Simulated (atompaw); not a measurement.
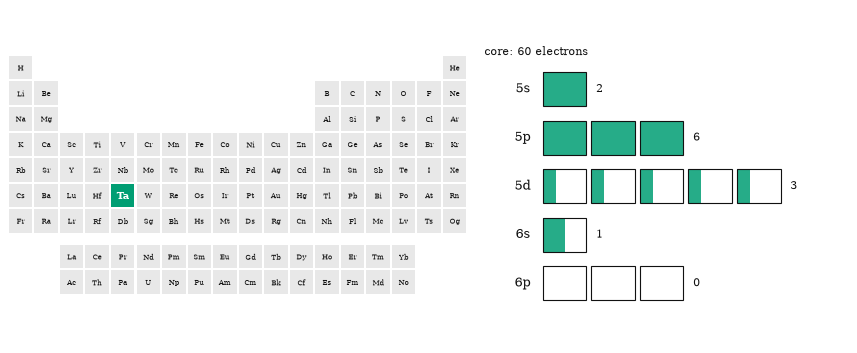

*Left, the place of tantalum in the periodic table; right, the valence shells of the reference configuration: a box for each of the 2l + 1 orbitals, shaded by the share of the shell that is filled, with the electron count at the right.*

**Run report: Ta, pseudopotential generation**

System: tantalum (Ta, Z = 73), core [Kr] 4d10 4f14, reference valence 5s2 5p6 5d3 6s1 6p0 (an ion of charge +1), valence charge 13.
Method: PAW (atompaw) potential, LDA (PW92), scalar-relativistic, made with atompaw 4.2.0.5.

The input:
```
Ta 73
LDA-PW scalarrelativistic loggrid 2001 logderivrange -8 5 326
6 6 5 4 0 0
6 0 1
6 1 0
5 2 3
0 0 0
c
c
c
c
v
v
c
c
c
v
v
c
c
v
c
2
2.45 2.10 1.95 1.60
n
n
y
-0.46
n
custom polynom2 7 10 vanderbiltortho sinc
bessel
1.55
1.65
1.80
2.45
2.45
2.45
```

The lines that ask for output files, and the closing END, are left off the end of the input.

Hardware: 1 CPU thread, shared host.

Launched with:
```bash
atompaw < Ta.input > Ta.log
```

Log:
```
 Completed calculations for Ta (AE)

 Exchange-correlation type: LDA, Perdew-Wang correlation

 Radial integration grid is logarithmic
 r0 =   9.3554737E-05 h =   6.8294958E-03   n =      2001 rmax =   8.0000000E+01

 Scalar relativistic calculation

 AEatom converged in  40 iterations
   nz     =  73.00
   delta  =       1.258046846997E-14

 All Electron Orbital energies:
  n  l      occupancy      energy
  1  0      2.0000000E+00 -4.9480808E+03
  2  0      2.0000000E+00 -8.5066065E+02
  3  0      2.0000000E+00 -1.9524628E+02
  4  0      2.0000000E+00 -4.0184877E+01
  5  0      2.0000000E+00 -5.9156867E+00
  6  0      1.0000000E+00 -8.7506514E-01
  2  1      6.0000000E+00 -7.4580188E+02
  3  1      6.0000000E+00 -1.6406397E+02
  4  1      6.0000000E+00 -2.9951453E+01
  5  1      6.0000000E+00 -3.4442626E+00
  6  1      0.0000000E+00 -4.9853763E-01
  3  2      1.0000000E+01 -1.2762011E+02
  4  2      1.0000000E+01 -1.6853269E+01
  5  2      3.0000000E+00 -7.9066352E-01
  4  3      1.4000000E+01 -2.3685742E+00

 Total energy
   Total                    :   -31190.04981514580140

 ---
 Completed calculations for Ta (SC)

 Exchange-correlation type: LDA, Perdew-Wang correlation

 Radial integration grid is logarithmic
 r0 =   9.3554737E-05 h =   6.8294958E-03   n =      2001 rmax =   8.0000000E+01

 Scalar relativistic calculation

 SCatom converged in   5 iterations
   nz     =  73.00
   delta  =       2.246479547464E-15

 Valence Electron Orbital energies:
  n  l      occupancy      energy
   5  0      2.0000000E+00 -5.9156867E+00
   6  0      1.0000000E+00 -8.7506514E-01
   5  1      6.0000000E+00 -3.4442626E+00
   6  1      0.0000000E+00 -4.9853763E-01
   5  2      3.0000000E+00 -7.9066353E-01

 Total energy
   Total                    :   -31190.04981518767818
   Valence                  :     -707.33635397831961

 PAW parameters:
       lmax =            2
         rc =    2.4570141497412199
        irc =         1491
   rc_shape =    2.1142323065446451
    rc_vloc =    1.9612143828759887
    rc_core =    1.6088152474348905
   Vloc: truncated form - Vps(r)=A.sin(qr)/r for r<rc
   Projector type: improved polynomial pseudization + Vanderbilt ortho.
   Sinc^2 compensation charge shape zeroed at   2.1142E+00

 Number of basis functions     6
 No.   n  nodes  l      Energy         Cp coeff         Occ
  1    5    4    0   -0.5915687E+01 -0.1060491E+01  0.2000000E+01
  2    6    5    0   -0.8750651E+00 -0.4118476E+02  0.1000000E+01
  3    5    3    1   -0.3444263E+01 -0.6030018E+00  0.6000000E+01
  4    6    4    1   -0.4985376E+00  0.1108499E+02  0.0000000E+00
  5    5    2    2   -0.7906635E+00 -0.3037676E+03  0.3000000E+01
  6  999    3    2   -0.4600000E+00 -0.4051563E+02  0.0000000E+00

 Eigenvalues of overlap operator (in the basis of projectors):
    1        3.62035853E-01
    2        5.20284009E-01
    3        5.73287032E-01
    4        1.57444949E+01
    5        2.59143397E+02
    6        7.18289086E+03

 Orbital leakage outside PAW augmentation regions
   orb  is_core?  %out_of_sphere
   1 0    T           0.00
   2 0    T           0.00
   3 0    T           0.00
   4 0    T           0.00
   5 0    F           0.30
   6 0    F          70.77
   2 1    T           0.00
   3 1    T          -0.00
   4 1    T           0.00
   5 1    F           1.90
   6 1    F          89.70
   3 2    T           0.00
   4 2    T           0.00
   5 2    F          28.80
   4 3    T           0.11

 Summary of PAW energies
   Total valence energy     :   -707.33639994077066
   Smooth energy            :     38.32139086255422
   One center               :   -745.65779080332493
   Smooth kinetic           :     30.28242799529298
   Vloc energy              :     14.50677671979074
   Smooth exch-corr         :    -15.98520461052746
   One-center xc            :   -595.40821669372099
```

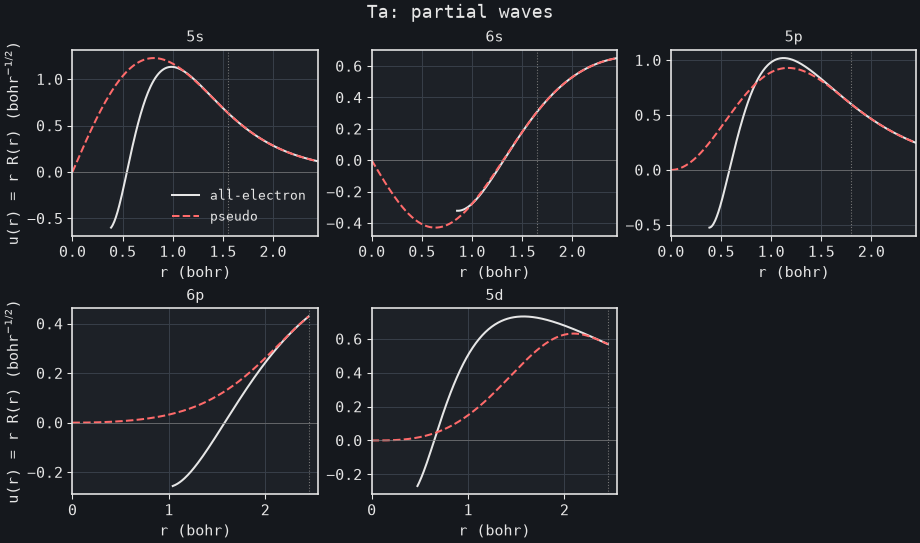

*Partial waves u(r) = r R(r), all-electron (solid) and pseudo (dashed). Dotted lines mark the matching radii. The innermost oscillations of some all-electron curves aren't drawn.*

Pseudo-waves: 5s has no node; 6s has a node at about 1.3 bohr; 5p has no node; 6p has no node; 5d has no node. A node in 6s is allowed, since a lower shell of the same l is also in the valence. 6p has no node although a lower shell of the same l is in the valence; a PAW or ultrasoft set allows that, since orthogonality runs through the overlap operator.

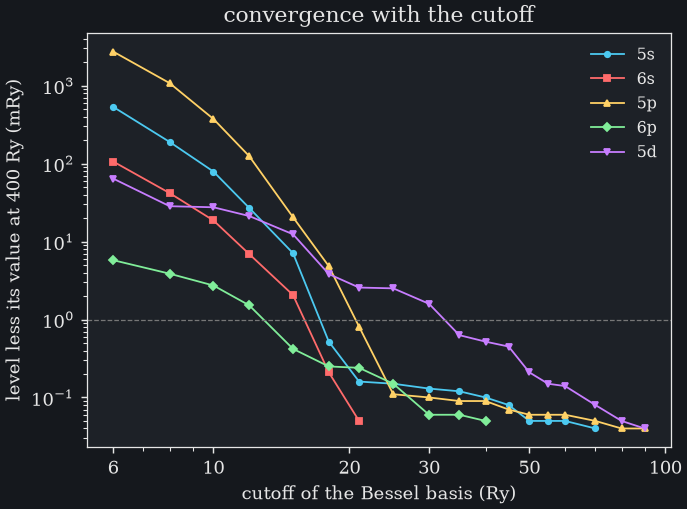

*The pseudo-atom Hamiltonian at the reference potential is diagonalised in spherical Bessel functions (20 bohr box) up to the cutoff. Curves: distance of each valence level from its value at 400 Ry.*

- Hardest occupied shell: 5d: its level needs 35 Ry to come within 1 mRy, against 21 Ry for 5p.
- Cutoffs for 10 and 1 mRy in the occupation-weighted sum of levels: 25 Ry and 55 Ry, on the ladder of cutoffs that was run.
- Cutoffs from which each level stays within 1 mRy: 5s: 18 Ry; 6s: 18 Ry; 5p: 21 Ry; 6p: 15 Ry; 5d: 35 Ry.

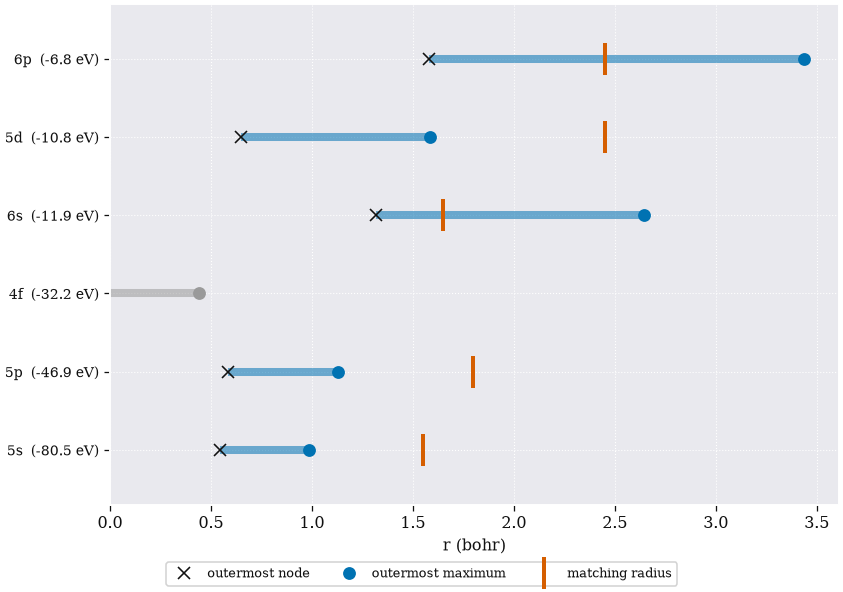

*Outer shells of the all-electron reference atom: each bar runs from the outermost node (or the nucleus) to the outermost maximum of u(r); the tick is the radius chosen for the pseudo-wave. Shells without a tick have no pseudo-wave of their own. Levels, nodes and maxima are from ld1.x, scalar-relativistic.*

- Radii against the shells: 5s: 1.55 bohr, outside the maximum; 5p: 1.80 bohr, outside the maximum; 6s: 1.65 bohr, between node and maximum; 5d: 2.45 bohr, outside the maximum; 6p: 2.45 bohr, between node and maximum.

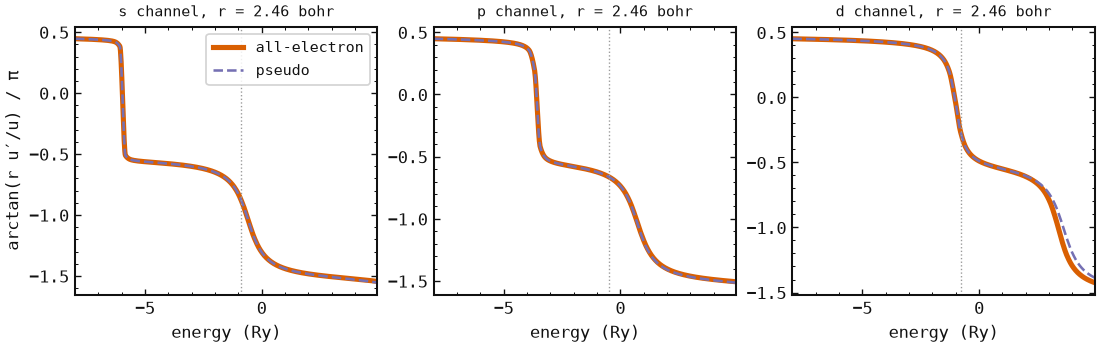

*Unwrapped phase arctan(r u′/u) in units of π against energy, all-electron (solid) and pseudo (dashed); the pseudo phase is matched to the all-electron one at the reference energy. Here u = r R(r). A near-vertical step is a level narrower than the spacing of the points behind the curves. The dotted line marks the reference energy of the channel.*

- Range over which the phases agree within 0.05 rad: s: over the whole range drawn; p: over the whole range drawn; d: up to about 2.6 Ry.
- Ghost states: the plot shows none: the two phases stay within 0.44 rad of each other in all channels drawn. The separate test gives: no ghost state below the valence levels in the s, p, d, f channels.

Key numbers:

- outcome: generated
- cutoffs needed: 25 Ry and 55 Ry (the cutoffs, on a coarse ladder, from which the occupation-weighted sum of valence levels, in a spherical-Bessel basis at the reference potential, stays within 10 and 1 mRy of its value at 400 Ry); ghost states and empty shells don't enter this sum
- ghost test: no ghost state below the valence levels in the s, p, d, f channels (spherical-Bessel basis up to 400 Ry, 20 bohr box)
- lowest eigenvalue of the overlap operator S in a Bessel basis (separate test): 0.44 (s channel)
- overlap eigenvalues printed by atompaw (projector basis): 0.362, 0.52, 0.573, 15.7, 259, 7.18e+03
- share of each valence orbital outside the PAW sphere: 5s 0 %, 6s 71 %, 5p 2 %, 6p 90 %, 5d 29 %
- range over which the phases arctan(r u′/u) at the test radius agree within 0.05 rad (a looser test near the poles than one of phase shifts): s: over the whole range computed; p: over the whole range computed; d: up to about 2.6 Ry
- valence energy, all-electron and PAW: −707.3364 and −707.3364 Ry
- wall time: 13 s
